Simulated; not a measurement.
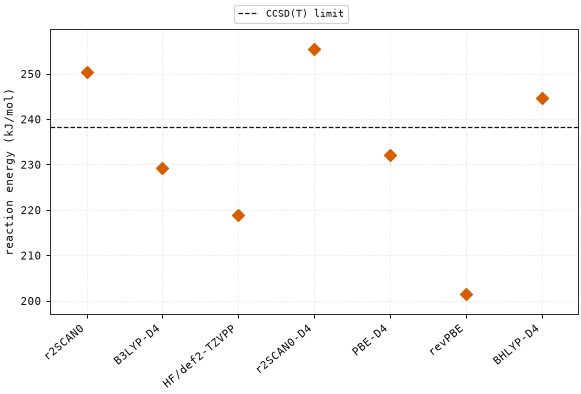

Electronic reaction energy of C₂H₈S₂Si (CS[SiH](C)S) → CH₄S (CS) + CH₄SSi (C[Si]S) [singlet] (SMILES in brackets) at several levels (functionals in def2-TZVPP unless a basis is named), isolated molecules at PBE0-D4 triple-zeta geometries, minima by their frequencies, no zero-point or thermal terms. The line is frozen-core CCSD(T) at the basis limit (MP2 extrapolated from triple and quadruple zeta, plus CCSD(T) less MP2 in a smaller set). No dispersion term is added to r2SCAN0 and revPBE. The limit lies 7.6 kJ/mol from CCSD(T)/def2-TZVPP, so the line itself is uncertain by a part of that.

What range do the values span, the line included?

From 201.4 kJ/mol (revPBE) to 255.4 kJ/mol (r2SCAN0-D4).

Give the values.

```
        level  kJ/mol  less CCSD(T) limit
      r2SCAN0   250.4                12.2
     B3LYP-D4   229.3                −8.9
HF/def2-TZVPP   218.9               −19.3
   r2SCAN0-D4   255.4                17.2
       PBE-D4   232.2                −6.1
       revPBE   201.4               −36.9
     BHLYP-D4   244.6                 6.4
CCSD(T) limit   238.2                 0.0
```

Known limits of this run: one conformer of each flexible molecule.
